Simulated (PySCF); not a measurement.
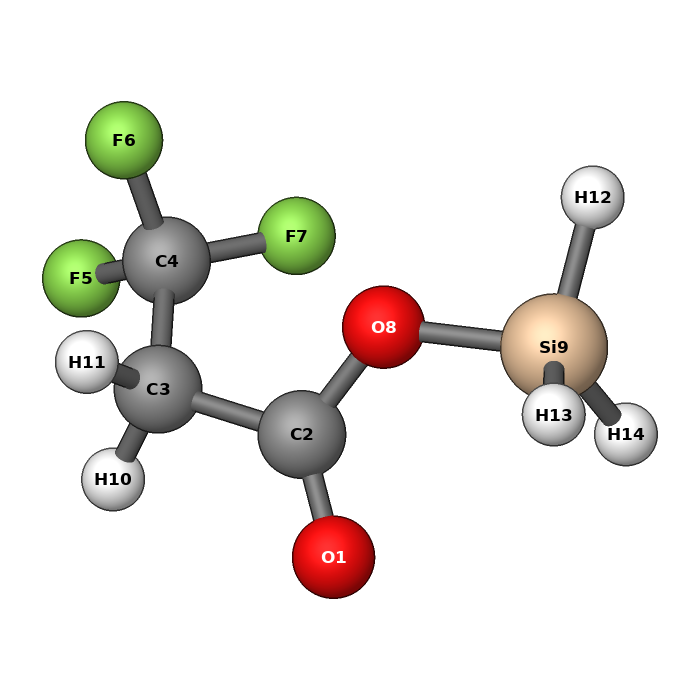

Geometry: an image of a reaction path computed with GFN2-xTB, not a minimum. Properties computed with GIAO PBE0/pcSseg-1 NMR shielding, non-relativistic, gas phase (PySCF 2.14.0). Principal shieldings σ11 ≤ σ22 ≤ σ33, span Ω = σ33 − σ11, skew κ = 3(σiso − σ22)/Ω.

Give the shielding tensors of the Si atoms.

```tsv
atom	σ11	σ22	σ33	σiso	Ω	κ
Si9	356.7	359.6	438.6	385.0	81.9	0.93
```

Shieldings and span in ppm.

The PBE0/pcSseg-1 NMR shielding run behind this (14 atoms in its input) needed 22 s (wall time) on one thread of Arm Neoverse V1, with a peak memory of 0.9 GiB. The host was shared, so the time is rough.
